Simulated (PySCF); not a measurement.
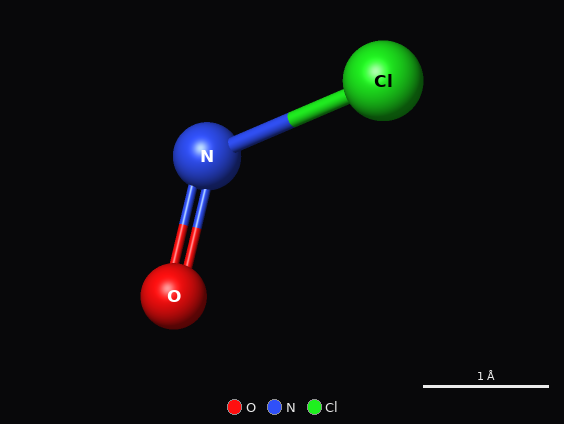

Rendered structure (ball-and-stick style). Double and triple bonds are drawn as two and three sticks.

Computed geometry: GFN2-xTB optimisation. No frequency run is at hand to confirm it as a minimum.

Description:

It has 3 atoms: 1 nitrogen, 1 chlorine and 1 oxygen (NClO). As SMILES it reads `O=NCl`. The point group is Cs. Coordination: 1 N bent.

The parts below concern this one geometry. Atoms keep their numbers from picture to picture.

**Dipole moment**

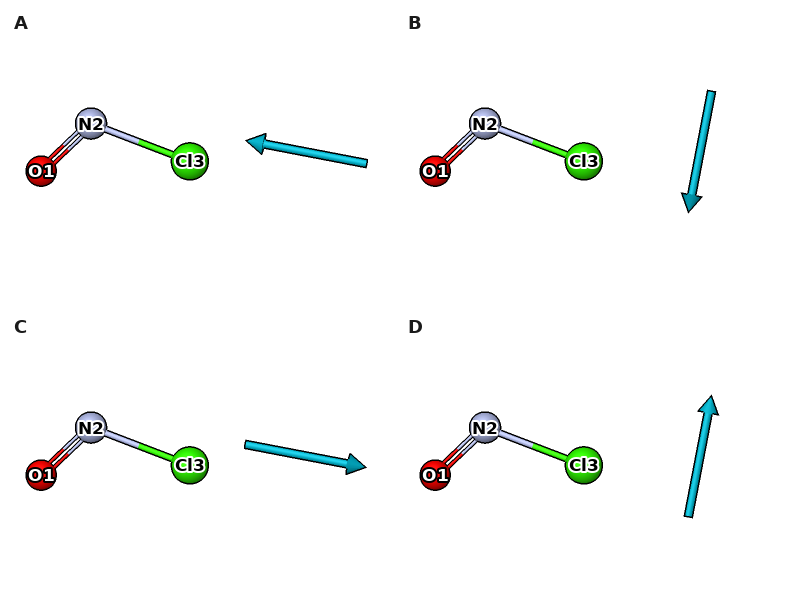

The same molecule four times, each with an arrow. No frequency run is at hand to confirm it as a minimum. Properties computed with ωB97X-D/def2-SVPD, gas phase (PySCF 2.14.0).

**Which arrow points along the dipole moment, from the negative to the positive end?**

A. The dipole moment is 0.45 D; it points from the side of Cl3 to the side of O1 (the outermost atoms at the two ends).

**Excitation**

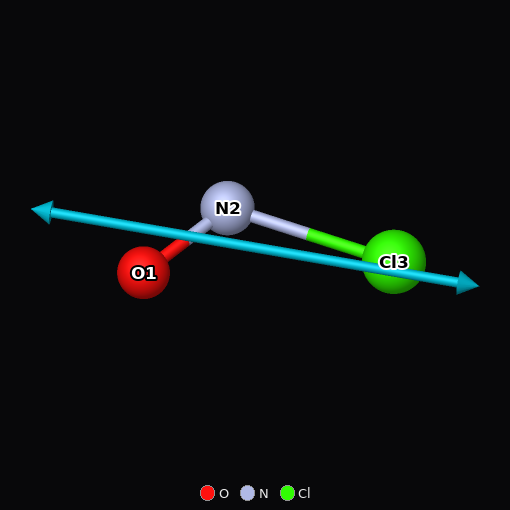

The double arrow shows the direction of the transition dipole to excited singlet state 6 (its length means nothing). No frequency run is at hand to confirm it as a minimum. Level of theory: TDDFT ωB97X-D/def2-SVPD, vertical, gas phase, core orbitals frozen in the response (PySCF 2.14.0).

**How is the transition polarised?**

In the molecular plane, nearly parallel to the N2–Cl3 bond.

**Where does the transition lie, and how strong is it?**

7.18 eV (173 nm), oscillator strength 0.38, of mixed character, with the largest part HOMO → LUMO+1 (weight 0.50); transition dipole 3.76 D.

**Polarisability**

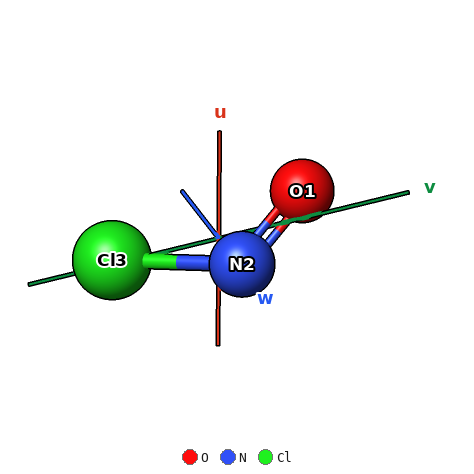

The lines u, v and w are the principal axes of the static dipole polarisability. No frequency run is at hand to confirm it as a minimum. Level of theory: ωB97X-D/def2-SVPD (PySCF 2.14.0).

**Along which axis is the molecule most polarisable, and along which least?**

Most along v (in the molecular plane), least along w (normal to the molecular plane).

**Give the three principal values.**

u 23.6, v 46.4, w 21.1 bohr³; mean 30.4, anisotropy 24.1 bohr³.

Cost: the TDDFT wB97X-D/def2-SVPD run behind this (3 atoms in its input) needed 2.2 s on one thread (processor not recorded).
